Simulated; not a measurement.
**H2O on Al(100), hollow start, 2x2 cell: work function, bands and core levels**

Wanted: core-level shifts and unfolded surface bands for H2O on Al(100), hollow start, 2x2 cell.

Main program and level: unnamed code; DFT, PBE, plane-wave PAW, default files, scalar-relativistic.

### Step 1. The structure

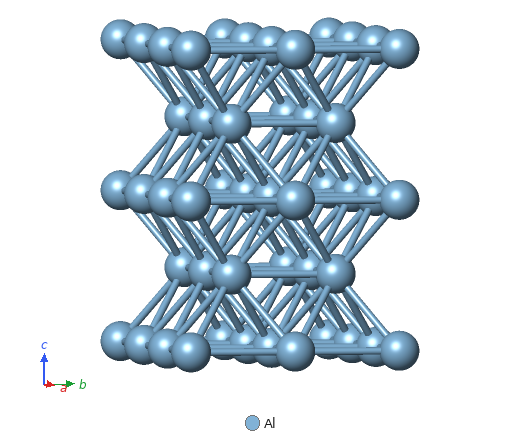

Start, viewed from the side, with the c axis up; aluminium light blue. 3×2×1 cells are drawn. Some periodic images of atoms are drawn too.

The cell holds 5 atoms: 5 Al. Its edges and angles: a = 2.857 Å, b = 2.857 Å, c = 23.080 Å, α = 90.0°, β = 90.0°, γ = 90.0°. It derives from Al. Vacuum lies along c.

Coordinates:

```cif
data_structure
_symmetry_space_group_name_H-M 'P 1'
_symmetry_Int_Tables_number 1
_cell_length_a 2.8567
_cell_length_b 2.8567
_cell_length_c 23.0800
_cell_angle_alpha 90.000
_cell_angle_beta 90.000
_cell_angle_gamma 90.000
_cell_volume 188.35
loop_
_atom_site_label
_atom_site_type_symbol
_atom_site_fract_x
_atom_site_fract_y
_atom_site_fract_z
_atom_site_occupancy
Al1 Al 0.00000 0.00000 0.67504 1
Al2 Al 0.50000 0.50000 0.58752 1
Al3 Al 0.00000 0.00000 0.50000 1
Al4 Al 0.50000 0.50000 0.41248 1
Al5 Al 0.00000 0.00000 0.32496 1
```

### Step 2. The clean face

The clean face is the reference for what the added atoms change.

input.yaml

```yaml
crystal:
  lattice:
    - [2.856711396, 0.0, 0.0]
    - [0.0, 2.856711396, 0.0]
    - [0.0, 0.0, 23.08]
  atoms:
    - { symbol: Al, position: [0.0, 0.0, 0.675043328] }
    - { symbol: Al, position: [0.5, 0.5, 0.587521664] }
    - { symbol: Al, position: [0.0, 0.0, 0.5] }
    - { symbol: Al, position: [0.5, 0.5, 0.412478336] }
    - { symbol: Al, position: [0.0, 0.0, 0.324956672] }
kpoints:
  mp_grid: { grid: [14, 14, 1] }
scf:
  occupations: { method: fermi_dirac, width: 0.05 }
  n_extra_bands: 12
hamiltonian:
  xc: pbe
  pseudopotentials: { kind: paw }
output:
  forces: true
  write_potential: true
  volumetric_format: []
  dos:
    projected: true
    de: 0.05
    e_range: [-30, 12]
    method: { smearing: { sigma: 0.1, scheme: gaussian } }
efield:
  axis: 3
  dipole_correction: true
relax:
  f_tol: 0.03
  max_steps: 50
  constraints: [{ sites: [2, 3, 4] }]
```

The run is started by

```
> dft run input.yaml --threads 4 --pin off --max-ram 12288MiB --backend cpu --events-out ev --progress --plain --runs-dir out
```

Numbers of over 12 decimals in the logs are rounded to 6 here.

The program printed:

```text
scf.n_extra_bands = 12 over 8 filled bands (N_el = 15.0): the run solves 20 bands
Engine: dft, x86_64-unknown-linux-gnu
Pseudopotentials: kind: paw
Pseudopotential: Al, paw, valence charge 3, recommended cutoff 420 eV (normal), Al.paw
Functional definition: PBE
  parameter kappa = 0.804
  parameter beta = 0.066725
  exchange = pbe_x(kappa = kappa, mu = beta*pi^2/3)
  correlation = pbe_c(beta = beta)
Crystal: 5 atoms, lattice volume = 188.351 Å³
Basis set: ecut = 420 eV, 3697 PW (Γ), exchange–correlation on 40×40×320 points (8 copies of the dense FFT grid, shifted against one another)
Bands: 20, of which v1, the nominal top of the filled ones, is band 8 counted from 1 (7 counted from 0)
Symmetry: 8 space group operations
k-points: 36 of 196
Non-local potential: Al, projectors of the file, l = 0: 2, l = 1: 2, l = 2: 1
PAW form: soft (Blöchl's): semilocal exchange-correlation on the pseudo side does not see the compensation charge
PAW one-centre angular grid: Al, 110 points (default); XC on 64 Gauss nodes
Initial density: superposition of atomic densities (neutral atoms: chi_scale 0, normalization atom), corrected by the library's trained network
Initial wavefunctions: pseudopotential atomic-orbital guess
Functional: x = pbe(κ = 0.804, μ = 0.219515), c = pbe(β = 0.066725)
SCF iter   1: F=—  HF=-2686.563468 eV  |F-HF|=—  |Δ(HF+E_count)|=         —  Δρ=1.00e-3  dr2=5.78e-3  ethr=1.77e-3  p=0.000 e·Å  D=2.07e-14 V/Å  ΔV_dip=-0.00 eV  dr2_dipole=6.12e-7  V_vac-E_F(+/−)=4.17/4.17 eV  ⟨swp⟩=9.0  Hψ=5499  notcnv=0  defer=48
efield: sawtooth ramp at fractional position 0.9500 (placed from the atoms, in the widest stretch of the axis that holds none; the zero of the levels goes with the place), width 0.1000; the density the first Hamiltonian is built on has a dipole p = 0.000 e·Å; the dipole correction subtracts the counter field D = 2.07e-14 V/Å, which shifts the + side's vacuum level by -0.00 eV against the − side's; the planar-averaged density in the ramp window peaks in size at 1.2e-4 e/Å³
preconditioner: auto → LDOS  [metal: Δε(μ)=0.010 eV  Ē_g=8.641 eV  σ=0.050 eV  W_gap=0.05  n_scr=12 (ndim 8)  ℏωp=10.5 eV  f_vac=0.443  D(μ)=3.04/eV (n_scr^D=12)  β→1.0]
SCF iter   2: F=—  HF=-2686.563273 eV  |F-HF|=—  |Δ(HF+E_count)|=   1.95e-4  Δρ=3.86e-4  dr2=6.46e-4  ethr=3.85e-5  p=-0.000 e·Å  D=-7.05e-7 V/Å  ΔV_dip=0.00 eV  dr2_dipole=4.81e-7  V_vac-E_F(+/−)=4.29/4.29 eV  ⟨swp⟩=2.9  Hψ=1506  notcnv=0  defer=140
SCF iter   3: F=—  HF=-2686.563384 eV  |F-HF|=—  |Δ(HF+E_count)|=   1.11e-4  Δρ=1.05e-4  dr2=1.30e-4  ethr=4.31e-6  p=-0.000 e·Å  D=-2.58e-6 V/Å  ΔV_dip=0.00 eV  dr2_dipole=2.83e-8  V_vac-E_F(+/−)=4.29/4.29 eV  ⟨swp⟩=2.5  Hψ=892  notcnv=0  defer=140
iter 4 did not close the SCF: its close was put off for the readings that it lacked (scf_convergence_deferred on its scf_iter line)
SCF iter   4: F=-2686.563384 eV  HF=-2686.563380 eV  |F-HF|=4.02e-6  |Δ(HF+E_count)|=   3.75e-6  Δρ=3.29e-5  dr2=3.48e-6  ethr=8.69e-7  p=0.000 e·Å  D=7.74e-7 V/Å  ΔV_dip=-0.00 eV  dr2_dipole=1.31e-9  V_vac-E_F(+/−)=4.28/4.28 eV  ⟨swp⟩=2.3  Hψ=771  notcnv=0  defer=139
iter 5 did not close the SCF: its close was put off for the readings that it lacked (scf_convergence_deferred on its scf_iter line)
SCF iter   5: F=-2686.563385 eV  HF=-2686.563385 eV  |F-HF|=2.34e-7  |Δ(HF+E_count)|=   4.92e-6  Δρ=6.50e-6  dr2=1.37e-7  ethr=2.32e-8  p=0.000 e·Å  D=6.72e-8 V/Å  ΔV_dip=-0.00 eV  dr2_dipole=1.17e-10  V_vac-E_F(+/−)=4.28/4.28 eV  ⟨swp⟩=2.5  Hψ=994  notcnv=0  defer=139
SCF iter   6: F=-2686.563385 eV  HF=-2686.563385 eV  |F-HF|=5.95e-9  |Δ(HF+E_count)|=   2.63e-7  Δρ=1.50e-6  dr2=1.34e-8  ethr=9.15e-10  p=0.000 e·Å  D=3.15e-7 V/Å  ΔV_dip=-0.00 eV  dr2_dipole=5.81e-11  V_vac-E_F(+/−)=4.28/4.28 eV  ⟨swp⟩=13.4  Hψ=5196  notcnv=0
SCF 1 converged in 6 iterations: F = -2686.563385 eV  dr2 = 1.34e-8
  greatest PAW one-centre occupation: 0.476 electrons in one spin orbital (limit 2), on the Al atom at site 4 (counted from 0), in its partial waves of l = 0
relax step   1: F+E_penalty+E_count = -2686.56338523 eV  Δ(F+E_penalty+E_count) = +0.000e0 eV  max|allowed force component| = 7.741e-2 eV/Å  Δτ_max = 0.0000 Å  (6 SCF iters, dr2 threshold 2.25e-5 eV, accepted)
Initial density: handed on by an earlier stage of this run
Initial wavefunctions: those handed on with the density
iter 1 solved again at ethr=1.84e-4 eV; its pass at ethr=3.10e-3 eV (dr2=2.76e-2 eV) is discarded
SCF iter   1: F=—  HF=-2686.567428 eV  |F-HF|=—  |Δ(HF+E_count)|=         —  Δρ=9.74e-4  dr2=2.57e-2  ethr=1.84e-4  p=0.000 e·Å  D=3.11e-7 V/Å  ΔV_dip=-0.00 eV  dr2_dipole=6.61e-5  V_vac-E_F(+/−)=4.27/4.27 eV  ⟨swp⟩=2.0  Hψ=3077  notcnv=0  defer=165
efield: sawtooth ramp at fractional position 0.9500 (handed on by an earlier solve), width 0.1000; the density the first Hamiltonian is built on has a dipole p = 0.000 e·Å; the dipole correction subtracts the counter field D = 3.11e-7 V/Å, which shifts the + side's vacuum level by -0.00 eV against the − side's; the planar-averaged density in the ramp window peaks in size at 1.2e-6 e/Å³
preconditioner: auto → LDOS  [metal: Δε(μ)=0.017 eV  Ē_g=8.573 eV  σ=0.050 eV  W_gap=0.08  n_scr=12 (ndim 8)  ℏωp=10.5 eV  f_vac=0.437  D(μ)=3.34/eV (n_scr^D=12)  β→1.0]
SCF iter   2: F=—  HF=-2686.565453 eV  |F-HF|=—  |Δ(HF+E_count)|=   1.97e-3  Δρ=3.57e-4  dr2=1.93e-3  ethr=1.71e-4  p=0.000 e·Å  D=4.79e-4 V/Å  ΔV_dip=-0.01 eV  dr2_dipole=1.66e-4  V_vac-E_F(+/−)=4.28/4.29 eV  ⟨swp⟩=1.7  Hψ=616  notcnv=0  defer=165
SCF iter   3: F=—  HF=-2686.565228 eV  |F-HF|=—  |Δ(HF+E_count)|=   2.25e-4  Δρ=1.48e-4  dr2=2.77e-4  ethr=1.29e-5  p=0.001 e·Å  D=7.01e-4 V/Å  ΔV_dip=-0.02 eV  dr2_dipole=1.55e-5  V_vac-E_F(+/−)=4.27/4.29 eV  ⟨swp⟩=2.0  Hψ=888  notcnv=0  defer=165
SCF iter   4: F=—  HF=-2686.565211 eV  |F-HF|=—  |Δ(HF+E_count)|=   1.72e-5  Δρ=2.12e-5  dr2=3.01e-6  ethr=1.85e-6  p=0.001 e·Å  D=6.05e-4 V/Å  ΔV_dip=-0.01 eV  dr2_dipole=4.39e-8  V_vac-E_F(+/−)=4.27/4.29 eV  ⟨swp⟩=1.6  Hψ=613  notcnv=0  defer=165
SCF iter   5: F=—  HF=-2686.565542 eV  |F-HF|=—  |Δ(HF+E_count)|=   3.31e-4  Δρ=7.79e-6  dr2=4.05e-7  ethr=2.01e-8  p=0.001 e·Å  D=6.04e-4 V/Å  ΔV_dip=-0.01 eV  dr2_dipole=4.13e-8  V_vac-E_F(+/−)=4.27/4.29 eV  ⟨swp⟩=2.1  Hψ=932  notcnv=0  defer=165
SCF iter   6: F=-2686.565542 eV  HF=-2686.565542 eV  |F-HF|=7.14e-9  |Δ(HF+E_count)|=   1.48e-8  Δρ=1.95e-6  dr2=2.69e-8  ethr=6.67e-10  p=0.001 e·Å  D=6.12e-4 V/Å  ΔV_dip=-0.01 eV  dr2_dipole=1.06e-8  V_vac-E_F(+/−)=4.27/4.29 eV  ⟨swp⟩=15.1  Hψ=4861  notcnv=0
SCF 2 converged in 6 iterations: F = -2686.565542 eV  dr2 = 2.69e-8
  greatest PAW one-centre occupation: 0.477 electrons in one spin orbital (limit 2), on the Al atom at site 0 (counted from 0), in its partial waves of l = 0
relax step   2: F+E_penalty+E_count = -2686.56554158 eV  Δ(F+E_penalty+E_count) = -2.156e-3 eV  max|allowed force component| = 2.182e-2 eV/Å  Δτ_max = 0.0635 Å  (6 SCF iters, accepted)
NSCF: frozen V_eff on 36 k-points
the band table was solved once a step of the walk had ended and its energy, with any forces and stress, was formed, with the checks that follow a solve (6160 applications of the Hamiltonian). They found nothing against the state; the energy, forces and stress were not computed again (output.eigenvalues in the input reference)
WARN: The input density's exchange-correlation potential varies sharply where the density is thin. Do not read a vacuum level from v_tot or v_xc, or from such a field of the output density. On a cell that repeats whose density bears no net charge and no dipole along the vacuum's axis use v_es (v_loc + v_h of the components); under efield.dipole_correction with no amplitude use v_es + v_field, which holds any external [...]
SCF converged after 6 iterations
Free energy (F): -2686.565542 eV
Harris-Foulkes:  -2686.565542 eV  (|F-HF|=7.14e-9)
Internal energy: -2686.540505 eV  (E = F + TS)
E sigma→0 (E₀):  -2686.553023 eV
Entropy (-TS):   -0.025036 eV (-5.007 meV/atom)
Fermi energy:    1.121737 eV
Dipole field:    D = 0.000755 V/Å  (p = 0.000786 e·Å, saw-weighted, corrected)
Work function:   Φ+ = 4.2723 eV   Φ− = 4.2897 eV
Levels:          The Fermi level and band energies are counted from a zero that moves with the ramp; work functions are not
--- Per-component energies (eV) ---
  E_band       = -44.783108
  E_kinetic    = 108.490489
  E_local      = -2947.065167  (includes V_loc(G=0)·N_el)
  E_nonlocal   = 52.319272
  E_hartree    = 1450.174435
  E_xc         = -195.653782
  E_vxc        = -140.717444  (∫ρ·V_xc dr)
  E_paw        = -2336.479909  (= ΣΔE_a)
  E_vpaw       = -18.155421  (= ΣTr[D̂ρ^β])
  E_aug_tail   = -0.000011  (compensation charges beyond the density's cutoff)
  E_efield     = 0.000000  (sawtooth field / dipole correction)
  E_vefield    = -0.000208  (∫n·V_field dr)
  E_ewald      = 1181.674167
  E_smearing   = -0.025036  (= −TS)
  E_closure    = -0.000000  (closes the sum)
  Σ components = -2686.565542   (vs F -2686.565542, Δ=0.00e0)
--- Forces (eV/Å), atoms counted from 1 ---
  atom   1  Al    -0.00000000     0.00000000    -0.01418731
  atom   2  Al     0.00000000    -0.00000000     0.02182274
  atom   3  Al     0.00000000     0.00000000     0.08292744
  atom   4  Al    -0.00000000    -0.00000000    -0.00649624
  atom   5  Al    -0.00000000    -0.00000000    -0.08409905
  max |Σ_I F_I| component: 3.24e-5 eV/Å
--- Band table (eV; the first three rows and the last of 36) ---
  k-point 0: bands = [... 4 lower, -2.8504, -0.9852, 2.0760, 4.1664, 5.0401, 6.1710, 6.3111, 6.7111, ... 8 higher]
  k-point 1: bands = [... 4 lower, -2.7607, -0.8995, 2.1603, 4.2520, 5.0173, 5.1425, 5.8641, 6.2814, ... 8 higher]
  k-point 2: bands = [... 4 lower, -2.4922, -0.6429, 2.3760, 3.0957, 3.8695, 4.5609, 5.2711, 5.4119, ... 8 higher]
  k-point 35: bands = [... 4 lower, -0.1533, -0.0682, 0.6085, 0.7750, 0.7750, 1.0606, 2.1221, 2.4564, ... 8 higher]
--- Relaxed structure (2 steps of the walk, 2 accepted, 0 SCFs on fresh bases) ---
  F+E_penalty+E_count = -2686.56554158 eV   max|allowed force component| = 2.182e-2 eV/Å
  atoms:
    - { symbol: Al, position: [4.318043380633038e-18, 0.0, 0.677794] }
    - { symbol: Al, position: [0.5, 0.5, 0.588761] }
    - { symbol: Al, position: [0.0, 0.0, 0.500000] }
    - { symbol: Al, position: [0.5, 0.5, 0.412478] }
    - { symbol: Al, position: [0.0, 0.0, 0.324957] }
```

It took 5.5 s on 4 threads of AMD EPYC 7R32 (Zen 2), shared host; peak memory 0.54 GiB; 21 s of CPU time.

Relaxation path:

| step | energy less that of the first step (eV) | largest force component (eV/Å) |
| --- | --- | --- |
| 1 | 0.0000 | 0.0774 |
| 2 | -0.0022 | 0.0218 |

Forces are held to the 8 operations that the run works with; a distortion that breaks them can't arise in this run.

The atoms that moved most (Å):

| atom | dx | dy | dz | length |
| --- | --- | --- | --- | --- |
| Al1 | 0.000 | 0.000 | 0.063 | 0.063 |
| Al2 | 0.000 | 0.000 | 0.029 | 0.029 |

Final coordinates:

```xyz
5
Lattice="2.8567 0.0000 0.0000 0.0000 2.8567 0.0000 0.0000 0.0000 23.0800" Properties=species:S:1:pos:R:3
Al    0.0000    0.0000   15.6435
Al    1.4284    1.4284   13.5886
Al    0.0000    0.0000   11.5400
Al    1.4284    1.4284    9.5200
Al    0.0000    0.0000    7.5000
```

This step gave:

```
free energy                                    : -2686.5655 eV
energy at zero smearing                        : -2686.5530 eV
smearing term TS                               : 0.02504 eV
Fermi energy                                   : 1.122 eV
symmetry operations                            : 8
zero of energy                                 : Fermi level
share of occupied states in no projected shell : 0.015 of the occupied states in the window
DOS at the Fermi level                         : 3.269 states/eV/cell
work function, upper face                      : 4.274 eV
work function, lower face                      : 4.288 eV
```

Maxima picked by a test of local sharpness, so broad peaks and shoulders can be missing; peaks within 0.45 eV of a curve's cut are left out. Valence peaks, by row, the first 40 of 49 rows:

| photon energy (eV) | binding energy (eV) | height (% of the maximum within 13 eV) | main shell | its share (%) |
| --- | --- | --- | --- | --- |
| 21.2 | 9.05 | 34.84 | Al 3s | 80.89 |
| 21.2 | 8.15 | 45.5 | Al 3s | 78.73 |
| 21.2 | 7.45 | 51.47 | Al 3s | 77.26 |
| 21.2 | 6.1 | 69.31 | Al 3s | 76.97 |
| 21.2 | 5 | 72.78 | Al 3s | 76.76 |
| 21.2 | 3.85 | 86.14 | Al 3s | 78.09 |
| 21.2 | 3.2 | 87.05 | Al 3s | 75.12 |
| 21.2 | 2.5 | 91.53 | Al 3s | 74.9 |
| 21.2 | 1.8 | 100 | Al 3s | 69.71 |
| 21.2 | 0.7 | 97.01 | Al 3s | 70.85 |
| 100 | 7.45 | 42.63 | Al 3p | 51.68 |
| 100 | 6.1 | 58.45 | Al 3p | 51.33 |
| 100 | 5.05 | 62.2 | Al 3p | 52.02 |
| 100 | 3.85 | 74.47 | Al 3p | 51.3 |
| 100 | 3.2 | 77.81 | Al 3p | 55.26 |
| 100 | 2.5 | 83.98 | Al 3p | 55.58 |
| 100 | 1.8 | 100 | Al 3p | 62.2 |
| 100 | 0.95 | 96.03 | Al 3p | 63.26 |
| 100 | 0.65 | 97.11 | Al 3p | 63.26 |
| 400 | 8.15 | 43.04 | Al 3s | 67.5 |
| 400 | 7.45 | 49.16 | Al 3s | 65.6 |
| 400 | 6.1 | 66.27 | Al 3s | 65.19 |
| 400 | 5 | 69.66 | Al 3s | 64.94 |
| 400 | 3.85 | 81.62 | Al 3s | 66.7 |
| 400 | 3.2 | 84.18 | Al 3s | 62.91 |
| 400 | 2.5 | 88.54 | Al 3s | 62.63 |
| 400 | 1.8 | 100 | Al 3s | 56.41 |
| 400 | 0.95 | 96.15 | Al 3s | 56.64 |
| 400 | 0.65 | 96.45 | Al 3s | 57.28 |
| 1487 | 9.1 | 38.69 | Al 3s | 89.95 |
| 1487 | 8.15 | 49.07 | Al 3s | 88.39 |
| 1487 | 7.45 | 54.99 | Al 3s | 87.53 |
| 1487 | 6.1 | 73.19 | Al 3s | 87.21 |
| 1487 | 5 | 76.66 | Al 3s | 87.15 |
| 1487 | 3.9 | 90.77 | Al 3s | 88.15 |
| 1487 | 3.2 | 90.69 | Al 3s | 86.27 |
| 1487 | 2.5 | 94.29 | Al 3s | 86.14 |
| 1487 | 1.8 | 100 | Al 3s | 82.83 |
| 1487 | 0.7 | 98.39 | Al 3s | 84.01 |
| 5950 | 9.15 | 41.6 | Al 3s | 97.69 |

The planar mean, electrostatic potential oscillates, so the rows of the table below give means over windows of 2.02 Å about each position, cut where the curve ends. Its maxima inside the range that stand out by 2 % of the span (Å: eV): 8.5: -2.07, 10.5: -2.07, 12.5: -1.86, 14.6: -1.86. Its minima: 7.5: -5.87, 9.5: -6.07, 11.5: -6.08, 13.6: -6.05, 15.6: -5.87.

From the Fermi level. Table of planar mean, electrostatic potential by z; means over each step:

| z (Å) | planar mean, electrostatic potential (eV) |
| --- | --- |
| 1.01 | 4.29 |
| 3.03 | 4.29 |
| 5.05 | 4.03 |
| 7.07 | -3.08 |
| 9.09 | -4.63 |
| 11.11 | -4.64 |
| 13.13 | -4.53 |
| 15.15 | -4.38 |
| 17.17 | 2.00 |
| 19.19 | 4.26 |
| 21.21 | 4.27 |

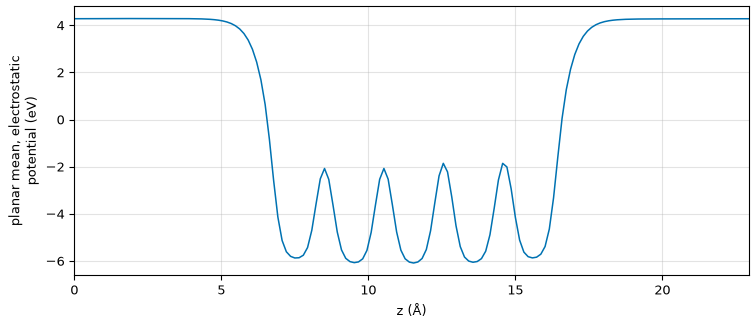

Planar mean, electrostatic potential, plotted against z.

The spectra weight each projected shell by its atomic cross section (Dirac–Hartree–Slater) and angular factor, for linear light with the analyser at 30° from the polarisation. Broadening, on top of any smearing of the DOS itself: a Gaussian of 0.3 eV and a Lorentzian of 0.05 eV plus 0.05 times the binding energy (full widths), Fermi edge at 77 K. Each atom is damped by exp[−depth/(λ cos θ)], θ = 60° from the normal, λ from the universal curve. Curves are cut 10 eV under the photon energy, above any shell that the free atom's threshold puts out of reach, or at the lower edge of the window: 11.2 eV at 21.2 eV, 12.5 eV at 100 eV, 12.5 eV at 400 eV, 12.5 eV at 1486.7 eV and 12.5 eV at 5950 eV. Dipole terms alone, which is rough above 3 keV; no background, satellites or final-state effects.

Share of each shell in the spectrum's area (%), by photon energy:

| shell | 21.2 eV | 100 eV | 400 eV | 1486.7 eV | 5950 eV |
| --- | --- | --- | --- | --- | --- |
| Al 3s | 75.0 | 44.3 | 62.8 | 86.3 | 96.7 |
| Al 3p | 25.0 | 55.7 | 37.2 | 13.7 | 3.3 |

At the Fermi level the DOS is 3.27 states/eV a cell, and on the broadened curves Al 3p holds 72 % of the total there.

(Part 1 of 4 ends here.)

[Logs are printed without paths, hosts, clocks, repeated set-up lines and the standing remarks that a program may print on its own settings, such as how far it seeks lower states.]

[Hosts, paths, dates, database ids (printed as entryN), source tags and the programs' standing remarks are cut or masked in the printed files.]

[Maps of the electrostatic potential energy from the program leave out the sawtooth potential of an applied field or a dipole correction, so their vacuum need not be flat; work functions include it.]
